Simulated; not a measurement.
# Bands of 1T-ZrS₂ bilayer along high-symmetry lines in an electric field

1T-ZrS₂ bilayer, with a = 3.431 Å in the plane. Calculated with the RPBE functional (a plane-wave cutoff of 420 eV and 18 × 18 × 1 k-points). The field stands at right angles to the layer. Each panel has its zero at its own valence-band top.

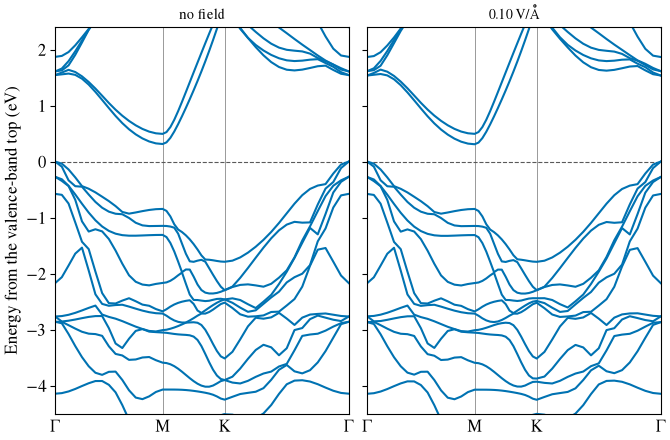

| field | gap on the path (eV) | smallest vertical gap (eV) | valence top | conduction bottom |
| --- | --- | --- | --- | --- |
| no field | 0.31 | 1.16 | Γ | M |
| 0.10 V/Å | 0.31 | 1.16 | Γ | M |

The gap on this path changes by less than 0.01 eV. RPBE as a rule gives too small a gap, so the measured one is probably larger.

Run times and hardware (RPBE-D3(BJ), ZrS2, 6 atoms, k-mesh 18×18×1, cutoff 420 eV), all on 4 threads of Arm Neoverse N1, shared host:

| run | wall time |
| --- | --- |
| SCF, bands and DOS | 43 s |
| SCF and bands (altered settings) | 26 s |
